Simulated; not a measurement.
# CCH3 on Au(111), hcp start, 2x2 cell: work function, bands and core levels, part 2 of 3

Wanted: core-level shifts and unfolded surface bands for CCH3 on Au(111), hcp start, 2x2 cell. Spin–orbit coupling is left out of the bands throughout.

DFT, PBE, plane-wave PAW, scalar-relativistic; PAW set soft_1.

So far, work function, upper face (eV): step 2 (the clean face) 5.26.

### 3. Relaxing the atoms

System of this step: H3Au16C2. The cell holds 21 atoms: 3 H, 2 C and 16 Au. Its edges and angles: a = 5.883 Å, b = 5.883 Å, c = 25.235 Å, α = 90.0°, β = 90.0°, γ = 60.0°. It derives from Au. How the cell was made: adsorbate; added: CCH3; site: hcp; coverage 0.25 monolayer; cell: 2x2; on one face. Regions: ad, 5 atoms (3 H and 2 C); L1, 4 atoms (4 Au); L2, 4 atoms (4 Au); L3, 4 atoms (4 Au); rest, 4 atoms (4 Au). Vacuum lies along c.

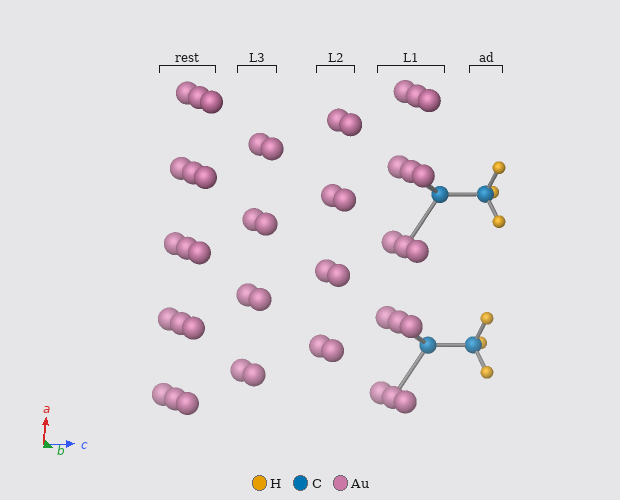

The cell of this step (hydrogen orange, carbon blue, gold pink). Bonds to atoms that aren't drawn are left out. 2×1×1 cells are drawn. Some periodic images of atoms are drawn too.

Levels and vacuum steps follow bond lengths, so the atoms are relaxed first. 8 atoms are held to stand for the bulk. A dipole correction cancels the field between unlike faces.

input.yaml reads:

```yaml
crystal:
  lattice:
    - [5.8831284195, 0.0, 0.0]
    - [2.9415642097, 5.094938665, 0.0]
    - [0.0, 0.0, 25.2353313595]
  atoms:
    - { symbol: H, position: [0.510692635, 0.333333333, 0.702797641] }
    - { symbol: H, position: [0.162586586, 0.508016496, 0.702797641] }
    - { symbol: H, position: [0.337206714, 0.158650171, 0.702797641] }
    - { symbol: C, position: [0.334961142, 0.333333333, 0.687739389] }
    - { symbol: C, position: [0.334985091, 0.333333333, 0.628298917] }
    - { symbol: Au, position: [0.0, 0.0, 0.582727889] }
    - { symbol: Au, position: [0.5, 0.0, 0.582727889] }
    - { symbol: Au, position: [0.0, 0.5, 0.582727889] }
    - { symbol: Au, position: [0.5, 0.5, 0.582727889] }
    - { symbol: Au, position: [0.833333333, 0.333333333, 0.487552712] }
    - { symbol: Au, position: [0.333333333, 0.333333333, 0.487552712] }
    - { symbol: Au, position: [0.833333333, 0.833333333, 0.487552712] }
    - { symbol: Au, position: [0.333333333, 0.833333333, 0.487552712] }
    - { symbol: Au, position: [0.166666667, 0.166666667, 0.392377535] }
    - { symbol: Au, position: [0.666666667, 0.166666667, 0.392377535] }
    - { symbol: Au, position: [0.166666667, 0.666666667, 0.392377535] }
    - { symbol: Au, position: [0.666666667, 0.666666667, 0.392377535] }
    - { symbol: Au, position: [0.0, 0.0, 0.297202359] }
    - { symbol: Au, position: [0.5, 0.0, 0.297202359] }
    - { symbol: Au, position: [0.0, 0.5, 0.297202359] }
    - { symbol: Au, position: [0.5, 0.5, 0.297202359] }
kpoints:
  mp_grid: { grid: [6, 6, 1] }
scf:
  occupations: { method: fermi_dirac, width: 0.05 }
  n_extra_bands: 16
hamiltonian:
  xc: pbe
  pseudopotentials: { kind: paw, paw: { folder: soft_1 } }
output:
  forces: true
  write_potential: true
  volumetric_format: []
efield:
  axis: 3
  dipole_correction: true
relax:
  f_tol: 0.03
  max_steps: 45
  constraints: [{ sites: [13, 14, 15, 16, 17, 18, 19, 20] }]
```

Command:

```console
> dft run input.yaml --threads 8 --pin off --max-ram 40960MiB --backend cuda --events-out ev --progress --plain --runs-dir out
```

Numbers of over 12 decimals in the logs are rounded to 6 here.

Output:

```text
[...]
concurrent solve slots: 7 of 8 are kept, ahead of what memory takes: no pass of the eigensolver takes more rounds on 7
[...]
Crystal: 21 atoms, lattice volume = 756.408 Å³
Basis set: ecut = 420 eV, 14737 PW (Γ), exchange–correlation on 80×80×360 points (8 copies of the dense FFT grid, shifted against one another)
Bands: 174, of which v1, the nominal top of the filled ones, is band 158 counted from 1 (157 counted from 0)
Symmetry: 1 space group operations
[...]
k-points: 20 of 36 (time reversal used)
[...]
SCF iter   1: F=—  HF=-210973.480980 eV  |F-HF|=—  |Δ(HF+E_count)|=         —  Δρ=5.71e-2  dr2=4.13e1  ethr=3.10e-3  p=0.000 e·Å  D=2.67e-6 V/Å  ΔV_dip=-0.00 eV  dr2_dipole=1.38e0  V_vac-E_F(+/−)=4.31/4.31 eV  ⟨swp⟩=6.0  Hψ=13142  notcnv=0  defer=25
[...]
SCF iter   2: F=—  HF=-210971.512619 eV  |F-HF|=—  |Δ(HF+E_count)|=    1.97e0  Δρ=5.29e-2  dr2=2.95e1  ethr=3.10e-3  p=0.386 e·Å  D=9.24e-2 V/Å  ΔV_dip=-2.33 eV  dr2_dipole=2.89e0  V_vac-E_F(+/−)=3.36/5.69 eV  ⟨swp⟩=4.1  Hψ=9358  notcnv=0  defer=125
[...]
SCF iter   8: F=-210964.570333 eV  HF=-210964.570335 eV  |F-HF|=2.19e-6  |Δ(HF+E_count)|=   1.30e-5  Δρ=2.49e-5  dr2=1.06e-5  ethr=7.14e-9  p=0.233 e·Å  D=5.58e-2 V/Å  ΔV_dip=-1.41 eV  dr2_dipole=8.26e-7  V_vac-E_F(+/−)=3.79/5.20 eV  ⟨swp⟩=12.2  Hψ=35098  notcnv=0
SCF 1 converged in 8 iterations: F = -210964.570333 eV  dr2 = 1.06e-5
[...]
relax step   1: F+E_penalty+E_count = -210964.57033320 eV  Δ(F+E_penalty+E_count) = +0.000e0 eV  max|allowed force component| = 8.609e-1 eV/Å  Δτ_max = 0.0000 Å  (8 SCF iters, dr2 threshold 2.25e-5 eV, accepted)
[...]
SCF 2 converged in 6 iterations: F = -210964.689895 eV  dr2 = 2.28e-5
[...]
SCF 3 converged in 6 iterations: F = -210964.739876 eV  dr2 = 9.55e-7
[...]
SCF 4 converged in 8 iterations: F = -210964.749354 eV  dr2 = 8.79e-9
[...]
SCF 5 converged in 7 iterations: F = -210964.690439 eV  dr2 = 8.49e-8
[...]
SCF 6 converged in 7 iterations: F = -210964.755464 eV  dr2 = 8.39e-8
[...]
SCF 7 converged in 7 iterations: F = -210964.756278 eV  dr2 = 6.06e-9
[...]
SCF 8 converged in 5 iterations: F = -210964.758346 eV  dr2 = 4.59e-7
[...]
SCF 9 converged in 6 iterations: F = -210964.758719 eV  dr2 = 8.68e-9
[...]
SCF converged after 6 iterations
[...]
--- Relaxed structure (9 steps of the walk, 8 accepted, 0 SCFs on fresh bases) ---
  F+E_penalty+E_count = -210964.75871904 eV   max|allowed force component| = 1.573e-2 eV/Å
  atoms:
    - { symbol: H, position: [0.535226, 0.236478, 0.707859] }
    - { symbol: H, position: [0.228913, 0.534844, 0.707872] }
    - { symbol: H, position: [0.236865, 0.228520, 0.707879] }
    - { symbol: C, position: [0.333643, 0.333285, 0.692250] }
    - { symbol: C, position: [0.333554, 0.333299, 0.632904] }
    - { symbol: Au, position: [0.000169441, -2.7909563925797304e-5, 0.581366] }
    - { symbol: Au, position: [0.506016, -0.011354, 0.588947] }
    - { symbol: Au, position: [-0.011131, 0.505437, 0.588956] }
    - { symbol: Au, position: [0.505658, 0.505826, 0.588940] }
    - { symbol: Au, position: [0.831733, 0.336623, 0.488064] }
    - { symbol: Au, position: [0.333407, 0.333323, 0.485728] }
    - { symbol: Au, position: [0.831795, 0.831635, 0.488066] }
    - { symbol: Au, position: [0.336710, 0.831705, 0.488060] }
    - { symbol: Au, position: [0.166667, 0.166667, 0.392377535] }
    - { symbol: Au, position: [0.666667, 0.166667, 0.392377535] }
    - { symbol: Au, position: [0.166666667, 0.666666667, 0.392377535] }
    - { symbol: Au, position: [0.666666667, 0.666666667, 0.392377535] }
    - { symbol: Au, position: [0.0, 0.0, 0.297202359] }
    - { symbol: Au, position: [0.500000, 0.0, 0.297202359] }
    - { symbol: Au, position: [0.0, 0.5, 0.297202359] }
    - { symbol: Au, position: [0.500000, 0.5, 0.297202359] }
```

The job ended after 11 s (1 × NVIDIA GB200 with 8 threads of Arm Neoverse V2, shared host; peak memory 1.6 GiB; 43 s of CPU time).

Step by step:

```csv
step,energy less that of the first step (eV),largest force component (eV/Å)
1,0.0000,0.8609
2,-0.1196,0.4614
3,-0.1695,0.0934
4,-0.1790,0.1145
5,-0.1201,0.9765
6,-0.1851,0.0206
7,-0.1859,0.1845
8,-0.1880,0.0484
9,-0.1884,0.0157
```

Relaxation step 5 was tried and not accepted.

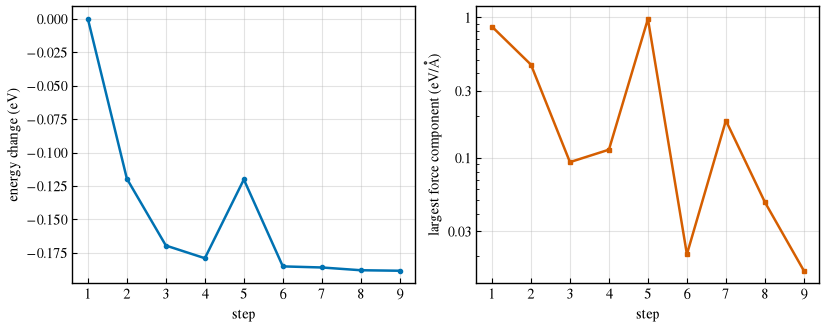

Energy and largest force along the relaxation.

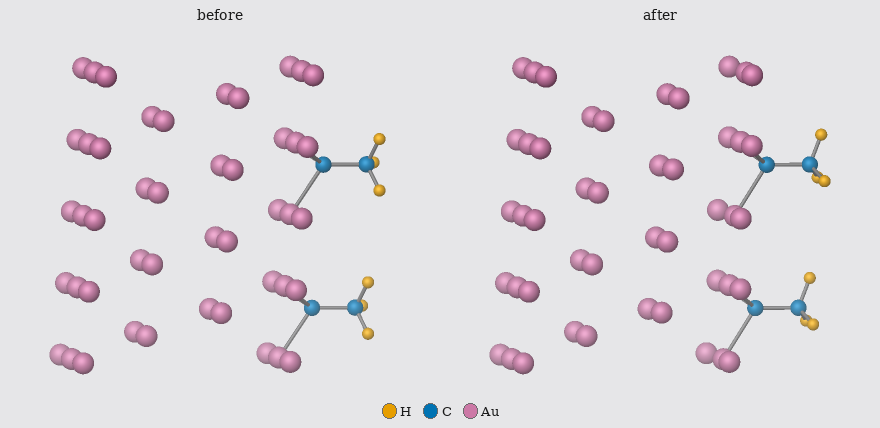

Before and after, at one scale. Bonds to atoms that aren't drawn are left out.

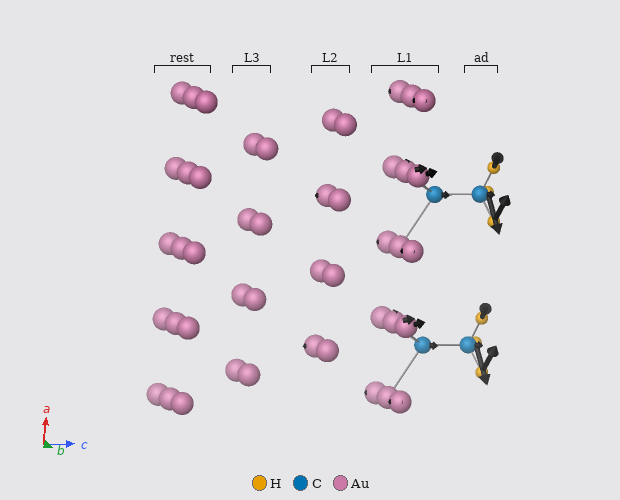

Displacements in the relaxation, exaggerated; the longest in the cell stands for 0.54 Å. Bonds to atoms that aren't drawn are left out. 2×1×1 cells are drawn. Some periodic images of atoms are drawn too.

The atoms that moved most (Å):

```csv
atom,dx,dy,dz,length
H3,-0.385,0.356,0.128,0.540
H1,-0.141,-0.493,0.128,0.529
H2,0.469,0.137,0.128,0.505
Au9,0.050,0.030,0.157,0.167
Au7,0.002,-0.058,0.157,0.167
Au8,-0.049,0.028,0.157,0.167
C5,-0.009,0.000,0.116,0.117
C4,-0.008,0.000,0.114,0.114
```

Numbers from this step:

| Item | Value |
| --- | --- |
| free energy | -210964.7587 eV |
| energy at zero smearing | -210964.7296 eV |
| smearing term TS | 0.05830 eV |
| Fermi energy | 4.806 eV |
| symmetry operations | 1 |
| work function, upper face | 3.893 eV |
| work function, lower face | 5.202 eV |

The relaxation ends 9.0 meV an atom lower, with a largest force component of 0.016 eV/Å on the free atoms. Between step 2 and this run (21 atoms) the value for the work function, upper face moves from 5.26 eV to 3.89 eV (-26 %).

(Part 2 of 3 ends here.)

[Logs are printed without paths, hosts, clocks, repeated set-up lines and the standing remarks that a program may print on its own settings, such as how far it seeks lower states.]

[Hosts, paths, dates, database ids (printed as entryN), source tags and the programs' standing remarks are cut or masked in the printed files.]

[Maps of the electrostatic potential energy from the program leave out the sawtooth potential of an applied field or a dipole correction, so their vacuum need not be flat; work functions include it.]
